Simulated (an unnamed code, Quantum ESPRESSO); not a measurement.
# Ballistic transmission: Pt chain with one P atom in line, part 2 of 4

Aim: the zero-bias transmission with pwcond for this junction: Pt chain with one P atom in line.

Quantum ESPRESSO 7.5; plane-wave DFT, PBE, GBRV ultrasoft pseudopotentials; cross-check by the unnamed code with PAW datasets.

So far. Step 2 (Self-consistent run): The run needed 20 iterations to bring the estimated error under 1e-07 Ry; the largest force on any atom, held or free, is 2.18 eV/Å.

## Step 3: The open system

Level of this step: transmission by pwcond, lead and junction from one cell; plane-wave DFT, PBE, GBRV ultrasoft pseudopotentials (Quantum ESPRESSO).

prefixt takes both regions from one run: the lead from 0 to bdl, the scattering region from bdl to bds (units of alat). ikind = 1 puts the same lead on both sides. The program's T_tot counts both spins in a run without spin; the tables below give T per spin.

Contents of cond.in:

```
&inputcond
  outdir = './out'
  prefixt = 'scf'
  tran_file = 'cond.dat'
  bdl = 0.6400000000
  bds = 4.7498400000
  ikind = 1
  ewind = 4.0
  epsproj = 1e-05
  nz1 = 7
  energy0 = 2.0
  denergy = -0.1
/
1
  0.00000000 0.00000000 1.00000000
41
```

Started as:

```console
$ OMP_NUM_THREADS=1 mpirun -n 4 pwcond.x -in cond.in > cond.out
```

What it wrote:

```text
[banner, memory and clock lines left out]
Program PWCOND v.7.5 starts

          URL

     ./out/scf.save/

     IMPORTANT: XC functional enforced from input :
     Exchange-correlation= PBE
                           (   1   4   3   4   0   0   0)
     Any further DFT definition will be discarded
     Please, verify this is what you really want

     negative rho (up, down):  2.512E+00 0.000E+00
     Reading collected, re-writing distributed wavefunctions

===== INPUT FILE containing all the regions =====

     GEOMETRY:

     lattice parameter (alat)  =      14.1729  a.u.
     the volume                =   13522.5742 (a.u.)^3
     the cross section         =     200.8724 (a.u.)^2
     l of the unit cell        =       4.7498 (alat)
     number of atoms/cell      =           15
     number of atomic types    =            2

     crystal axes: (cart. coord. in units of alat)
               a(1) = (  1.0000  0.0000  0.0000 )
               a(2) = (  0.0000  1.0000  0.0000 )
               a(3) = (  0.0000  0.0000  4.7498 )

   Cartesian axes

     site n.     atom                  positions (alat units)
          1        Pt     tau(  1)=(  0.5000  0.5000  4.7498  )
          2        Pt     tau(  2)=(  0.5000  0.5000  0.3200  )
          3        Pt     tau(  3)=(  0.5000  0.5000  0.6400  )
          4        Pt     tau(  4)=(  0.5000  0.5000  0.9600  )
          5        Pt     tau(  5)=(  0.5000  0.5000  1.2800  )
          6        Pt     tau(  6)=(  0.5000  0.5000  1.6000  )
          7        Pt     tau(  7)=(  0.5000  0.5000  1.9200  )
          8        P      tau(  8)=(  0.5000  0.5000  2.2149  )
          9        Pt     tau(  9)=(  0.5000  0.5000  2.5098  )
         10        Pt     tau( 10)=(  0.5000  0.5000  2.8298  )
         11        Pt     tau( 11)=(  0.5000  0.5000  3.1498  )
         12        Pt     tau( 12)=(  0.5000  0.5000  3.4698  )
         13        Pt     tau( 13)=(  0.5000  0.5000  3.7898  )
         14        Pt     tau( 14)=(  0.5000  0.5000  4.1098  )
         15        Pt     tau( 15)=(  0.5000  0.5000  4.4298  )

     nr1s                      =           54
     nr2s                      =           54
     nr3s                      =          250
     nr1sx                     =           54
     nr2sx                     =           54
     nr3sx                     =          250
     nr1                       =           60
     nr2                       =           60
     nr3                       =          288
     nr1x                      =           60
     nr2x                      =           60
     nr3x                      =          288

 _______________________________
  Radii of nonlocal spheres:

     type       ibeta     ang. mom.          radius (alat units)
       Pt         1         0                    0.1753
       Pt         2         0                    0.1753
       Pt         3         1                    0.1753
       Pt         4         1                    0.1753
       Pt         5         2                    0.1753
       Pt         6         2                    0.1753
       P          1         0                    0.1062
       P          2         0                    0.1062
       P          3         1                    0.1062
       P          4         1                    0.1062
       P          5         2                    0.1062
       P          6         2                    0.1062
----- General information -----

--- T calc. with identical leads (ikind=1) ---

     nrx                       =           54
     nry                       =           54
     nz1                       =            7

     energy0               =         2.0E+00
     denergy               =        -1.0E-01
     nenergy               =         41
     ecut2d                =         3.4E+01
     ewind                 =         4.0E+00
     epsproj               =         1.0E-05

     number of k_|| points=    1
                       cryst. coord.
        k(    1) = (   0.0000000   0.0000000), wk =   1.0000000
----- Information about left/right lead -----

     nocros                   =           18
     noins                    =           18
     norb                     =           54
     norbf                    =          252
     nrz                      =           34

      iorb      type   ibeta   ang. mom.   m       position (alat)
        1        1       1        0        1   taunew(   1)=(  0.5000  0.5000  0.0000)
        2        1       2        0        1   taunew(   2)=(  0.5000  0.5000  0.0000)
        3        1       3        1        1   taunew(   3)=(  0.5000  0.5000  0.0000)
        4        1       3        1        2   taunew(   4)=(  0.5000  0.5000  0.0000)
        5        1       3        1        3   taunew(   5)=(  0.5000  0.5000  0.0000)
        6        1       4        1        1   taunew(   6)=(  0.5000  0.5000  0.0000)
        7        1       4        1        2   taunew(   7)=(  0.5000  0.5000  0.0000)
        8        1       4        1        3   taunew(   8)=(  0.5000  0.5000  0.0000)
        9        1       5        2        1   taunew(   9)=(  0.5000  0.5000  0.0000)
       10        1       5        2        2   taunew(  10)=(  0.5000  0.5000  0.0000)
       11        1       5        2        3   taunew(  11)=(  0.5000  0.5000  0.0000)
       12        1       5        2        4   taunew(  12)=(  0.5000  0.5000  0.0000)
       13        1       5        2        5   taunew(  13)=(  0.5000  0.5000  0.0000)
       14        1       6        2        1   taunew(  14)=(  0.5000  0.5000  0.0000)
       15        1       6        2        2   taunew(  15)=(  0.5000  0.5000  0.0000)
       16        1       6        2        3   taunew(  16)=(  0.5000  0.5000  0.0000)
       17        1       6        2        4   taunew(  17)=(  0.5000  0.5000  0.0000)
       18        1       6        2        5   taunew(  18)=(  0.5000  0.5000  0.0000)
       19        1       1        0        1   taunew(  19)=(  0.5000  0.5000  0.3200)
       20        1       2        0        1   taunew(  20)=(  0.5000  0.5000  0.3200)
       21        1       3        1        1   taunew(  21)=(  0.5000  0.5000  0.3200)
       22        1       3        1        2   taunew(  22)=(  0.5000  0.5000  0.3200)
       23        1       3        1        3   taunew(  23)=(  0.5000  0.5000  0.3200)
       24        1       4        1        1   taunew(  24)=(  0.5000  0.5000  0.3200)
       25        1       4        1        2   taunew(  25)=(  0.5000  0.5000  0.3200)
       26        1       4        1        3   taunew(  26)=(  0.5000  0.5000  0.3200)
       27        1       5        2        1   taunew(  27)=(  0.5000  0.5000  0.3200)
[...]
240        1       4        1        1   taunew( 240)=(  0.5000  0.5000  4.1098)
      241        1       4        1        2   taunew( 241)=(  0.5000  0.5000  4.1098)
      242        1       4        1        3   taunew( 242)=(  0.5000  0.5000  4.1098)
      243        1       5        2        1   taunew( 243)=(  0.5000  0.5000  4.1098)
      244        1       5        2        2   taunew( 244)=(  0.5000  0.5000  4.1098)
      245        1       5        2        3   taunew( 245)=(  0.5000  0.5000  4.1098)
      246        1       5        2        4   taunew( 246)=(  0.5000  0.5000  4.1098)
      247        1       5        2        5   taunew( 247)=(  0.5000  0.5000  4.1098)
      248        1       6        2        1   taunew( 248)=(  0.5000  0.5000  4.1098)
      249        1       6        2        2   taunew( 249)=(  0.5000  0.5000  4.1098)
      250        1       6        2        3   taunew( 250)=(  0.5000  0.5000  4.1098)
      251        1       6        2        4   taunew( 251)=(  0.5000  0.5000  4.1098)
      252        1       6        2        5   taunew( 252)=(  0.5000  0.5000  4.1098)
 ngper, shell number =          545          70
 ngper, n2d =          545         146
---  E-Ef =    2.0000000  k =    0.0000000   0.0000000
---  ie =          1  ik =          1
 Nchannels of the left tip =            1
 Right moving states:
   k1(2pi/a)   k2(2pi/a)   E-Ef (eV)
  -0.2480430  -0.0000130   2.0000000
 Left moving states:
   k1(2pi/a)   k2(2pi/a)   E-Ef (eV)
   0.2480430  -0.0000130   2.0000000

 to transmit
 Band j to band i transmissions and reflections:
    j         i     |T_ij|^2    |R_ij|^2

    1 -->     1     0.56116     0.43884
   Total T_j, R_j =    0.56116  0.43884

E-Ef(ev), T(x2 spins) =    2.0000000   1.1223128
---  E-Ef =    1.9000000  k =    0.0000000   0.0000000
---  ie =          2  ik =          1
 Nchannels of the left tip =            1
 Right moving states:
   k1(2pi/a)   k2(2pi/a)   E-Ef (eV)
  -0.2545412  -0.0000131   1.9000000
 Left moving states:
   k1(2pi/a)   k2(2pi/a)   E-Ef (eV)
   0.2545412  -0.0000131   1.9000000

 to transmit
 Band j to band i transmissions and reflections:
    j         i     |T_ij|^2    |R_ij|^2

    1 -->     1     0.56491     0.43509
   Total T_j, R_j =    0.56491  0.43509

E-Ef(ev), T(x2 spins) =    1.9000000   1.1298288
---  E-Ef =    1.8000000  k =    0.0000000   0.0000000
---  ie =          3  ik =          1
 Nchannels of the left tip =            1
 Right moving states:
   k1(2pi/a)   k2(2pi/a)   E-Ef (eV)
  -0.2610978  -0.0000131   1.8000000
 Left moving states:
   k1(2pi/a)   k2(2pi/a)   E-Ef (eV)
   0.2610978  -0.0000131   1.8000000

 to transmit
 Band j to band i transmissions and reflections:
    j         i     |T_ij|^2    |R_ij|^2

    1 -->     1     0.56857     0.43143
   Total T_j, R_j =    0.56857  0.43143

E-Ef(ev), T(x2 spins) =    1.8000000   1.1371313
[... further energies and points left out ...]
---  E-Ef =   -1.8000000  k =    0.0000000   0.0000000
---  ie =         39  ik =          1
 Nchannels of the left tip =            3
 Right moving states:
   k1(2pi/a)   k2(2pi/a)   E-Ef (eV)
  -0.4288301  -0.0000117  -1.8000000
  -0.4598845  -0.0000038  -1.8000000
  -0.4598845  -0.0000038  -1.8000000
 Left moving states:
   k1(2pi/a)   k2(2pi/a)   E-Ef (eV)
   0.4288299  -0.0000117  -1.8000000
   0.4598845  -0.0000038  -1.8000000
   0.4598845  -0.0000038  -1.8000000

 to transmit
 Band j to band i transmissions and reflections:
    j         i     |T_ij|^2    |R_ij|^2

    1 -->     1     0.98725     0.01276
    1 -->     2     0.00000     0.00000
    1 -->     3     0.00000     0.00000
   Total T_j, R_j =    0.98725  0.01276

    2 -->     1     0.00000     0.00000
    2 -->     2     0.60664     0.00085
    2 -->     3     0.00000     0.39251
   Total T_j, R_j =    0.60664  0.39336

    3 -->     1     0.00000     0.00000
    3 -->     2     0.00000     0.39251
    3 -->     3     0.60664     0.00085
   Total T_j, R_j =    0.60664  0.39336

E-Ef(ev), T(x2 spins) =   -1.8000000   4.4010713
---  E-Ef =   -1.9000000  k =    0.0000000   0.0000000
---  ie =         40  ik =          1
 Nchannels of the left tip =            3
 Right moving states:
   k1(2pi/a)   k2(2pi/a)   E-Ef (eV)
  -0.4367066  -0.0000120  -1.9000000
  -0.4750111  -0.0000037  -1.9000000
  -0.4750111  -0.0000037  -1.9000000
 Left moving states:
   k1(2pi/a)   k2(2pi/a)   E-Ef (eV)
   0.4367065  -0.0000120  -1.9000000
   0.4750111  -0.0000037  -1.9000000
   0.4750111  -0.0000037  -1.9000000

 to transmit
 Band j to band i transmissions and reflections:
    j         i     |T_ij|^2    |R_ij|^2

    1 -->     1     0.98051     0.01949
    1 -->     2     0.00000     0.00000
    1 -->     3     0.00000     0.00000
   Total T_j, R_j =    0.98051  0.01949

    2 -->     1     0.00000     0.00000
    2 -->     2     0.62287     0.00045
    2 -->     3     0.00000     0.37668
   Total T_j, R_j =    0.62287  0.37713

    3 -->     1     0.00000     0.00000
    3 -->     2     0.00000     0.37668
    3 -->     3     0.62287     0.00045
   Total T_j, R_j =    0.62287  0.37713

E-Ef(ev), T(x2 spins) =   -1.9000000   4.4524948
---  E-Ef =   -2.0000000  k =    0.0000000   0.0000000
---  ie =         41  ik =          1
 Nchannels of the left tip =            3
 Right moving states:
   k1(2pi/a)   k2(2pi/a)   E-Ef (eV)
  -0.4444933  -0.0000122  -2.0000000
  -0.4904378  -0.0000037  -2.0000000
  -0.4904378  -0.0000037  -2.0000000
 Left moving states:
   k1(2pi/a)   k2(2pi/a)   E-Ef (eV)
   0.4444931  -0.0000122  -2.0000000
   0.4904379  -0.0000037  -2.0000000
   0.4904379  -0.0000037  -2.0000000

 to transmit
 Band j to band i transmissions and reflections:
    j         i     |T_ij|^2    |R_ij|^2

    1 -->     1     0.97317     0.02684
    1 -->     2     0.00000     0.00000
    1 -->     3     0.00000     0.00000
   Total T_j, R_j =    0.97317  0.02684

    2 -->     1     0.00000     0.00000
    2 -->     2     0.65735     0.00021
    2 -->     3     0.00000     0.34244
   Total T_j, R_j =    0.65735  0.34265

    3 -->     1     0.00000     0.00000
    3 -->     2     0.00000     0.34244
    3 -->     3     0.65735     0.00021
   Total T_j, R_j =    0.65735  0.34265

E-Ef(ev), T(x2 spins) =   -2.0000000   4.5757160
   T_tot     2.00000      0.11223E+01
   T_tot     1.90000      0.11298E+01
   T_tot     1.80000      0.11371E+01
   T_tot     1.70000      0.11443E+01
   T_tot     1.60000      0.11514E+01
   T_tot     1.50000      0.11587E+01
   T_tot     1.40000      0.11663E+01
   T_tot     1.30000      0.11746E+01
   T_tot     1.20000      0.11841E+01
   T_tot     1.10000      0.11954E+01
   T_tot     1.00000      0.12096E+01
   T_tot     0.90000      0.12282E+01
   T_tot     0.80000      0.12533E+01
   T_tot     0.70000      0.19116E+01
   T_tot     0.60000      0.24563E+01
   T_tot     0.50000      0.30101E+01
   T_tot     0.40000      0.35942E+01
   T_tot     0.30000      0.42626E+01
   T_tot     0.20000      0.45530E+01
   T_tot     0.10000      0.46574E+01
   T_tot    -0.00000      0.46523E+01
   T_tot    -0.10000      0.46233E+01
   T_tot    -0.20000      0.45590E+01
   T_tot    -0.30000      0.44742E+01
   T_tot    -0.40000      0.44002E+01
   T_tot    -0.50000      0.43468E+01
   T_tot    -0.60000      0.44120E+01
   T_tot    -0.70000      0.44442E+01
   T_tot    -0.80000      0.44883E+01
   T_tot    -0.90000      0.45328E+01
   T_tot    -1.00000      0.45360E+01
   T_tot    -1.10000      0.45314E+01
   T_tot    -1.20000      0.44786E+01
   T_tot    -1.30000      0.44397E+01
   T_tot    -1.40000      0.44122E+01
   T_tot    -1.50000      0.43852E+01
   T_tot    -1.60000      0.43770E+01
   T_tot    -1.70000      0.43778E+01
   T_tot    -1.80000      0.44011E+01
   T_tot    -1.90000      0.44525E+01
   T_tot    -2.00000      0.45757E+01

Note: The following floating-point exceptions are signalling: IEEE_UNDERFLOW_FLAG
Note: The following floating-point exceptions are signalling: IEEE_UNDERFLOW_FLAG
Note: The following floating-point exceptions are signalling: IEEE_UNDERFLOW_FLAG
Note: The following floating-point exceptions are signalling: IEEE_UNDERFLOW_FLAG
```

Read from the output:

```
lead channels at the Fermi level, one spin : 4
transmission at the Fermi level, one spin  : 2.326
conductance                                : 2.326 G₀
```

Per spin. Table of open channels by energy, zero at the Fermi level:

```csv
energy (eV),open channels
-2.00,3
-1.80,3
-1.50,4
-1.30,6
-1.10,6
-0.80,6
-0.60,6
-0.40,4
-0.10,4
0.00,4
0.10,4
0.40,3
0.60,3
0.80,1
1.10,1
1.30,1
1.50,1
1.80,1
2.00,1
```

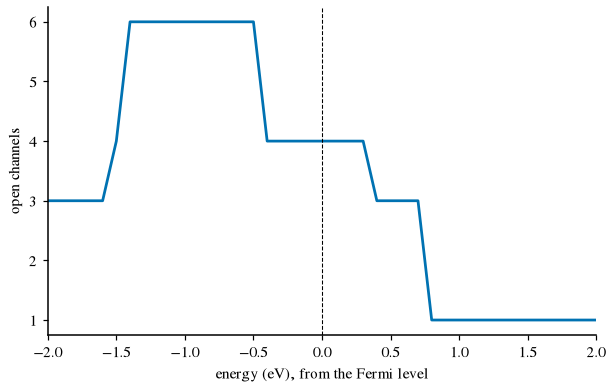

Open channels against energy.

Per spin. Transmission against energy, zero at the Fermi level:

```csv
energy (eV),transmission
-2.00,2.29
-1.80,2.20
-1.50,2.19
-1.30,2.22
-1.10,2.27
-0.80,2.24
-0.60,2.21
-0.40,2.20
-0.10,2.31
0.00,2.33
0.10,2.33
0.40,1.80
0.60,1.23
0.80,0.627
1.10,0.598
1.30,0.587
1.50,0.579
1.80,0.569
2.00,0.561
```

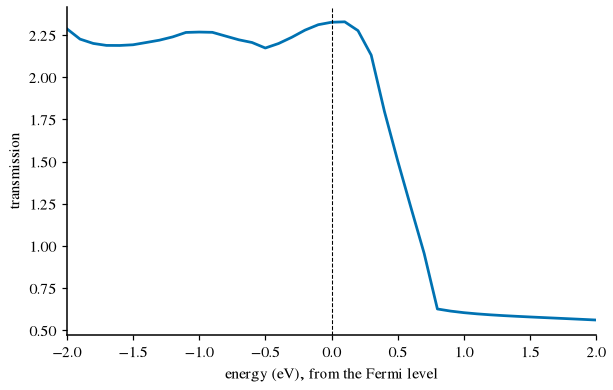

Transmission, plotted against energy.

The run is unpolarised; a magnetic state was not tried, may lie lower and would change T.

At no point does T exceed the number of channels.

[end of part 2 of 4]

[Logs are printed without paths, hosts, clocks, repeated set-up lines and the standing remarks that a program may print on its own settings, such as how far it seeks lower states.]

[Hosts, paths, dates, database ids (printed as entryN), source tags and the programs' standing remarks are cut or masked in the printed files.]

[Maps of the electrostatic potential energy from the unnamed code leave out the sawtooth potential of an applied field or a dipole correction, so their vacuum need not be flat; planar profiles and work functions include it.]
